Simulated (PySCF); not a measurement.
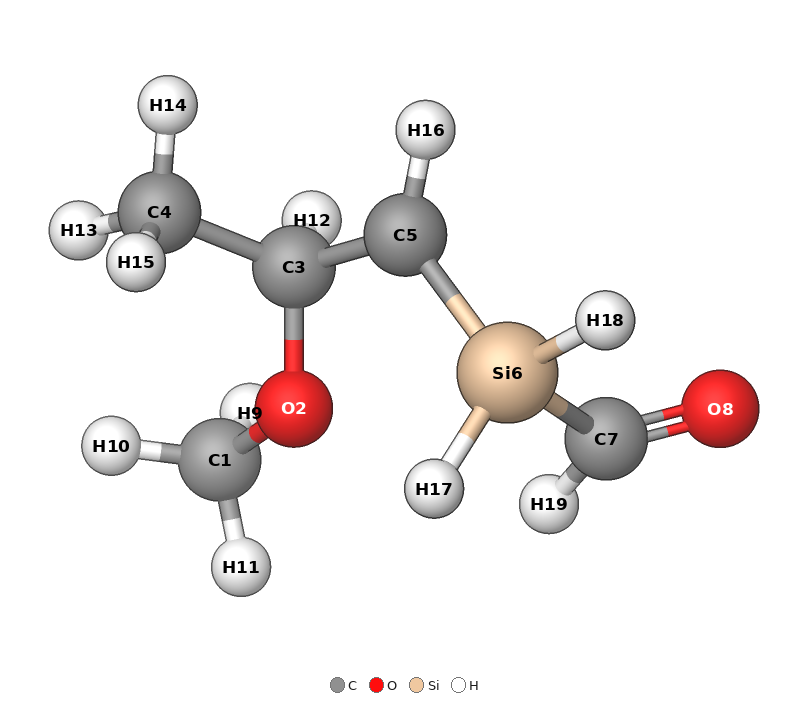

Charge 0, doublet. The geometry was computed by an optimisation with GFN2-xTB. No frequency run is at hand to confirm it as a minimum. Computed with UKS B3LYP, pcH-1 on C H O Si, non-relativistic (PySCF 2.14.0). Fermi-contact and spin-dipolar terms alone, no spin-orbit part.

Question. Which nucleus has the largest dipolar (anisotropic) hyperfine coupling?

Answer. 13C at C5: principal values −72.2, −71.6, 143.8 MHz.

List the isotropic and dipolar parts for the nuclei with the largest dipolar parts, one of each equivalent set.

| atom | isotope | a_iso (MHz) | dipolar part (MHz) |
| --- | --- | --- | --- |
| C5 | 13C | 75.4 | −72.2, −71.6, 143.8 |
| H16 | 1H | −54.9 | −34.6, −0.4, 35.0 |
| O8 | 17O | −2.2 | −21.6, 5.7, 15.9 |
| C7 | 13C | 51.5 | −6.5, −4.7, 11.2 |
| H12 | 1H | 95.2 | −4.9, −3.4, 8.3 |
| C4 | 13C | 60.3 | −4.1, −3.9, 8.0 |
| H15 | 1H | −3.1 | −4.9, −2.0, 6.9 |
| H14 | 1H | −1.4 | −4.3, −2.4, 6.7 |

The geometry is semi-empirical. Around Si such bond lengths and angles can be off by a tenth of an ångström or more and by several degrees, and values that hang on the shape move with them.

Timing: the PySCF run behind this (19 atoms in its input) took 2.5 min of wall time on one thread of Arm Neoverse V1, with a peak memory of 0.97 GiB. The host was shared with other jobs, which can slow a run.
